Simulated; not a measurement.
A ladder of methods for CH3AlClI (SMILES [CH3][Al]([Cl])[I])

CH3AlClI: 7 atoms, total charge 0, spin state singlet. SMILES: `[CH3][Al]([Cl])[I]`. Geometry: relaxed at PBE0-D4/def2-TZVP.

```xyz
7

C    -0.0312    0.9940   -0.0366
Al    0.0977   -0.9311    0.0541
Cl    1.6818   -1.8438    1.0735
I    -1.5532   -2.4303   -0.9971
H    -0.9047    1.3164   -0.6053
H    -0.0942    1.4159    0.9706
H     0.8650    1.4109   -0.5048
```

Each level gives the vertical energy of the triplet above the singlet (eV). The values are calculated.

```tsv
level	kind	program	value (eV)	CPU time (all runs)
HF/def2-SVP (core potential)	Hartree–Fock	unnamed code	5.55	53 s
SVWN5/def2-SVP (core potential)	LDA	unnamed code	5.15	46 s
BLYP/def2-SVP (core potential)	GGA	unnamed code	5.09	91 s
revPBE/def2-SVP (core potential)	GGA	unnamed code	5.02	94 s
B3LYP/def2-SVP (core potential)	global hybrid	unnamed code	5.42	2.9 min
BHLYP/def2-SVP (core potential)	global hybrid	unnamed code	5.77	75 s
CAM-B3LYP/def2-SVP (core potential)	range-separated hybrid	unnamed code	5.70	2.2 min
B2PLYP/def2-SVP (core potential)	double hybrid	unnamed code	5.74	100 s
```

Spin-orbit coupling is left out. The values span 5.02 to 5.77 eV. A triplet this far above the singlet is often a Rydberg-like or dissociative state; sets without diffuse functions put Rydberg states too high. Times are those of the runs behind each value, whatever else they computed, on shared processors: orders of magnitude only.

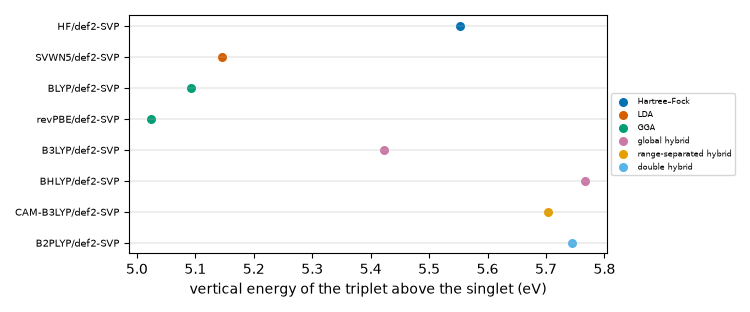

The values of the table, level by level.

Hardware used for the timed runs behind this: one thread of Arm Neoverse V1. The hosts were shared with other jobs. The program was a development build.
